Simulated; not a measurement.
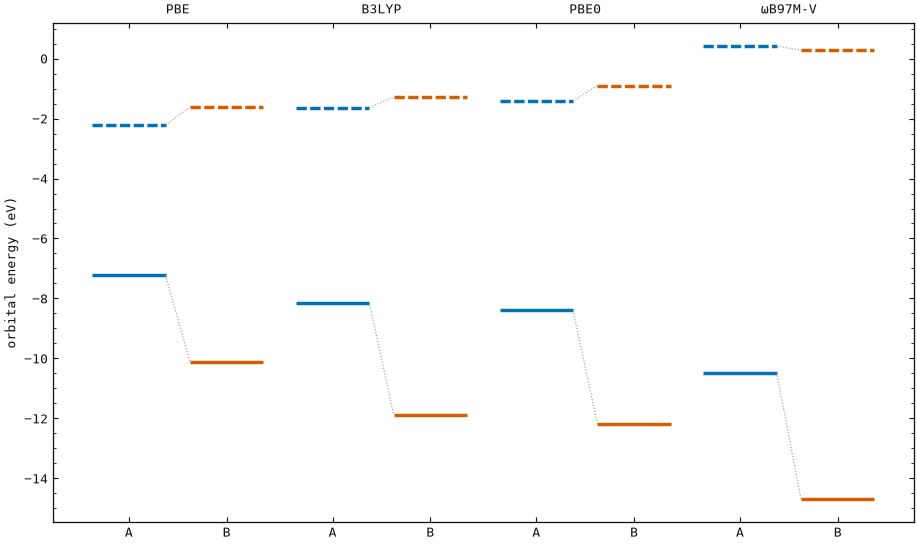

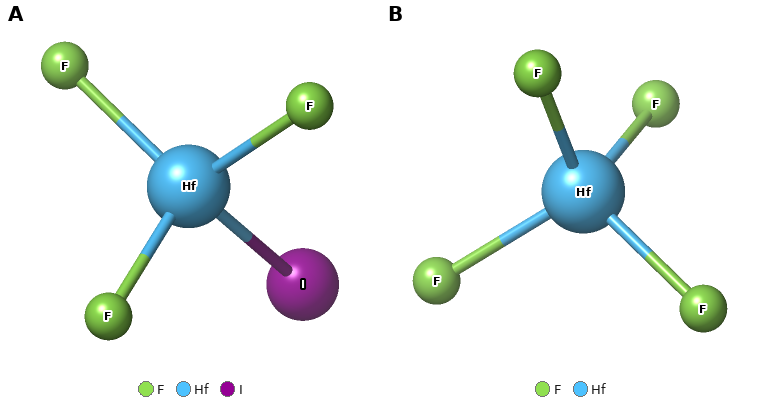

One change: A, HfIF₃ (SMILES [F][Hf]([F])([F])[I]), becomes B, HfF₄ (SMILES [F][Hf]([F])([F])[F]). I on Hf is replaced by F. HOMO (solid) and LUMO (dashed) computed in def2-TZVPP at PBE0-D4/def2-TZVP geometries, both minima by their frequencies, gas phase. Empty levels above zero depend strongly on the basis.

**What does the change do to HOMO and LUMO?**

PBE: the HOMO falls by 2.88 eV, the LUMO rises by 0.62 eV, and the separation goes from 5.00 to 8.50 eV. B3LYP: the HOMO falls by 3.74 eV, the LUMO rises by 0.36 eV, and the separation goes from 6.50 to 10.59 eV. PBE0: the HOMO falls by 3.78 eV, the LUMO rises by 0.51 eV, and the separation goes from 6.98 to 11.27 eV. ωB97M-V: the HOMO falls by 4.22 eV, the LUMO falls by 0.15 eV, and the separation goes from 10.89 to 14.96 eV.

**Do the functionals agree on the effect?**

Not on every direction; the HOMO shift lies between −4.22 and −2.88 eV and the LUMO shift between −0.15 and 0.62 eV, while the separations themselves differ by up to 6.5 eV between functionals.

Note: core potentials past krypton; spin-orbit coupling is left out, and with I and Hf it can shift these values.
